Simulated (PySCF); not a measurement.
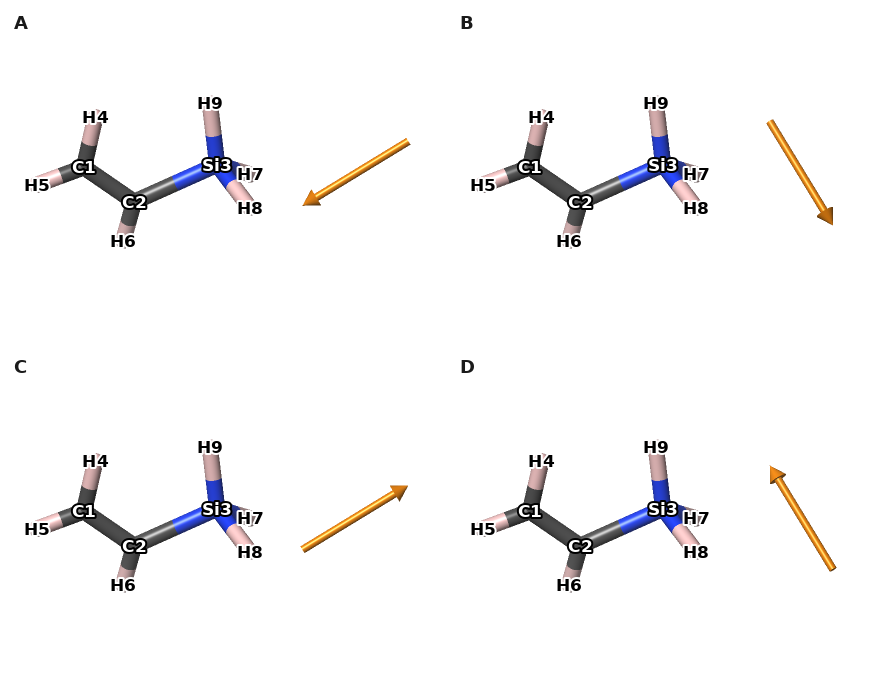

The same molecule four times, each with an arrow. Geometry: a frame of a GFN2-xTB molecular-dynamics simulation, not a minimum. Properties computed with PBE0/pcSseg-1, gas phase (PySCF 2.14.0).

### Which arrow points along the dipole moment, from the negative to the positive end?

D. The dipole moment is 0.44 D; it points from the side of H8 to the side of H4 (the outermost atoms at the two ends).

Cost: the PBE0/pcSseg-1 NMR shielding run behind this (9 atoms in its input) took 7.7 s of wall time on one thread (processor not recorded).
